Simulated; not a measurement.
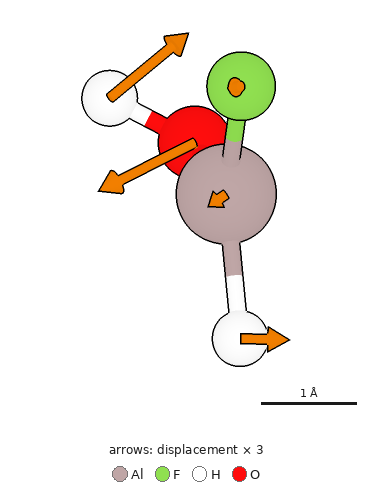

A relaxation of AlH2OF. The starting structure is drawn; orange arrows show the displacements, 3 times their true length. The two geometries are superimposed by the best rigid fit.

Style: ball-and-stick. Shown from a free direction.

The run prepares the start of a later molecular dynamics calculation, from a guessed geometry.

All numbers below come from an electronic-structure code, RKS B3LYP-D4/def2-SVP. (no spin polarisation; force threshold 0.02 eV/Å; at most 40 steps)

Q: What did the optimiser do to the structure, and how much energy did it gain?

A: The atom that moves furthest after the best rigid fit is the O atom (0.41 Å). By element the largest moves are O 0.41 Å, H 0.38 Å, Al 0.08 Å, F 0.08 Å. Among the contacts that change: Al–O 1.780 → 1.692 Å, H–O 1.010 → 0.961 Å, Al–F 1.690 → 1.666 Å. Bond angles that change, for instance: Al–O–H 109.5° → 127.3°. Among other motions, groups turn about Al–O by about 65°. The energy falls by 29.9 kJ/mol in 6 accepted moves (7 points after the start). Largest force component: 1.9 eV/Å at the start, 0.019 eV/Å at the end. The line search rejected the trial step at point 2 of the run, counted from 0. The run took 12 s on 1 thread of Arm Neoverse V1, with other jobs on the host, peak memory 0.12 GiB.
